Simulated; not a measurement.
C4H11P (tert-butylphosphine): the HOMO–LUMO gap, rung by rung

C4H11P: 16 atoms, total charge 0, spin state singlet. SMILES: `CC(C)(C)P`. The coordinates come from a PBE0-D4/def2-TZVP relaxation. This is one conformer, not always the lowest.

Each level gives the HOMO–LUMO gap (eV). The values are calculated.

```json
{"level": "revPBE/6-31G* (spherical functions)", "kind": "GGA", "program": "unnamed code", "value (eV)": "5.95", "CPU time": "12 s"}
{"level": "r2SCAN/6-31G* (spherical functions)", "kind": "meta-GGA", "program": "unnamed code", "value (eV)": "6.39", "CPU time": "21 s"}
{"level": "PBE0/6-31G* (spherical functions)", "kind": "global hybrid", "program": "unnamed code", "value (eV)": "7.97", "CPU time": "14 s"}
{"level": "B3LYP/6-31G* (Cartesian functions)", "kind": "global hybrid", "program": "unnamed code", "value (eV)": "7.54", "CPU time": "14 s"}
{"level": "HSE06/6-31G* (spherical functions)", "kind": "range-separated hybrid", "program": "unnamed code", "value (eV)": "7.18", "CPU time": "15 s"}
{"level": "wB97M-V/6-31G* (spherical functions)", "kind": "range-separated hybrid", "program": "unnamed code", "value (eV)": "12.07", "CPU time": "2.4 min"}
{"level": "wB97X/6-31G* (spherical functions)", "kind": "range-separated hybrid", "program": "unnamed code", "value (eV)": "12.42", "CPU time": "50 s"}
{"level": "B2PLYP/6-31G* (spherical functions)", "kind": "double hybrid", "program": "unnamed code", "value (eV)": "10.27", "CPU time": "19 s"}
```

The values span 5.95 to 12.42 eV. Orbital gaps aren't excitation energies, and those of double hybrids come from the SCF part alone; they tend to grow with the share of exact exchange. Times are those of the runs behind each value, whatever else they computed, on shared processors: orders of magnitude only.

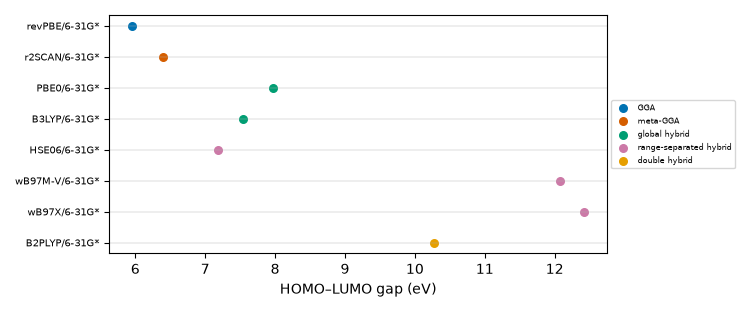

The values of the table, level by level.

Hardware used for the timed runs behind this: one thread of Arm Neoverse V1. The hosts were shared with other jobs. The program was a development build.
